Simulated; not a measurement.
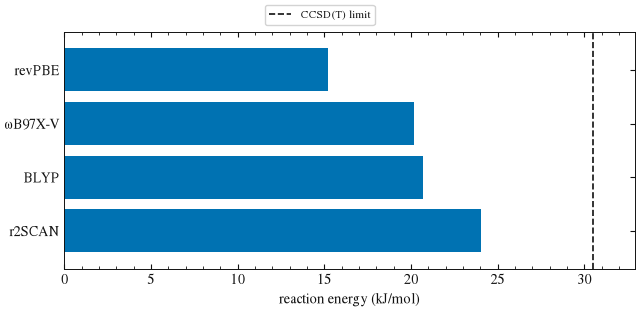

Electronic reaction energy of CH₅ClO₂Ti ([CH3][Ti]([OH])([OH])[Cl]) + CH₂BFO (FB1CO1) → CH₅FO₂Ti ([CH3][Ti]([OH])([OH])[F]) + CH₂BClO (ClB1CO1) (SMILES in brackets) at several levels (functionals in def2-TZVPP unless a basis is named), isolated molecules at PBE0-D4 triple-zeta geometries, minima by their frequencies, no zero-point or thermal terms. The line is frozen-core CCSD(T) at the basis limit (MP2 extrapolated from triple and quadruple zeta, plus CCSD(T) less MP2 in a smaller set). No dispersion term is added to revPBE, BLYP and r2SCAN.

Question: Which level comes closest to the line (CCSD(T) limit), and which misses most?

Answer: Closest r2SCAN (24.0 kJ/mol), against 30.5 kJ/mol; farthest revPBE (15.2 kJ/mol).

Question: What do zero-point energy and temperature add?

Answer: Zero-point change −1.0 kJ/mol; at 298.15 K and 1 bar the CCSD(T) limit plus thermal terms gives an enthalpy of reaction of 29.1 and a free energy of 29.7 kJ/mol (harmonic PBE0-D4 modes, ideal gas).

Caveats: no scalar relativity up to krypton; outer-core shells are correlated without core-valence functions, which makes the correlated values less sure.
